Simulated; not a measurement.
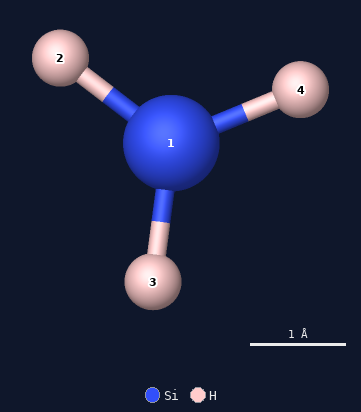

*The structure as given in the input (ball-and-stick view, seen on its broad side; atoms are numbered from 1 in the order of the input).*

Bond lengths as drawn: H–Si 1.47 Å.

Single-point calculation of SiH$_{3}$ (charge +1)

System: SiH$_{3}$, charge +1.
Method: HSE06/def2-SVP, RKS, dispersion D3(BJ)-ATM.

Input file:
```yaml
crystal:
  periodic: [false, false, false]
  atoms:
    - {symbol: Si, position_ang: [-1.631250, 0.788520, 3.203050]}
    - {symbol: H, position_ang: [-0.541590, 0.118910, 2.474320]}
    - {symbol: H, position_ang: [-1.586330, 0.881400, 4.671430]}
    - {symbol: H, position_ang: [-2.765820, 1.365240, 2.463490]}
basis:
  gaussian:
    orbitals: def2-SVP
    ghost_atoms: [{symbol: C, position_ang: [-0.412520, 0.498220, -0.315400]}, {symbol: Al, position_ang: [0.696680, -0.841380, 0.532500]}, {symbol: O, position_ang: [1.611680, -1.946280, 1.232100]}, {symbol: H, position_ang: [0.065180, 1.479120, -0.263900]}, {symbol: H, position_ang: [-1.383620, 0.560920, 0.180800]}, {symbol: H, position_ang: [-0.577420, 0.249420, -1.366100]}]
total_charge: 1
hamiltonian:
  xc: hse06
  dispersion: d3bjatm
```

Run on 1 thread of Intel Xeon @ 2.50GHz (Skylake/Cascade Lake), 189 GiB of memory available, shared host.

Run as:
```bash
dft run in.yaml --threads 1 --pin off --max-ram 2610MiB --events-out events.jsonl --progress --plain --runs-dir runs
```

Log:
```
Functional definition: HSE06
  name "HSE06"
  parameter a = 0.25
  parameter omega = 0.11/bohr
  exchange = pbe_x - a*pbe_x_sr(omega) + a*exact_x_sr(omega)
  correlation = pbe_c
850 factors; their error is unknown
86 factors; integrals over basis functions are off by at most 1.6e-5 eV
mean field evaluation 1: about -7909.9667 eV, gradient 8.4e0 eV
mean field evaluation 2: about -7910.2405 eV, gradient 1.4e0 eV
mean field evaluation 4: about -7910.2486 eV, gradient 2.3e-1 eV
mean field evaluation 8: about -7910.3008 eV, gradient 6.5e-4 eV
mean field -7910.30084928 eV, -290.6981944165 hartree, gradient 1.3e-5 eV, S^2 0.000000; 0 other end points of the search recorded, 0 dependent functions left out
reference -7910.30088003 eV, -290.6981955465 hartree; 8, 8 occupied and 86, 86 virtual orbitals, 850 factors
Total energy: -7910.32396055 eV, -290.6990437400 hartree
```

Results in brief:

```csv
quantity,value
outcome,converged
total energy,−290.699044 hartree
SCF energy,−290.698196 hartree
dispersion energy,−0.000848 hartree
basis functions,94
SCF solution under orbital rotations,stable
wall time,3.3 s
peak memory,0.16 GiB
```
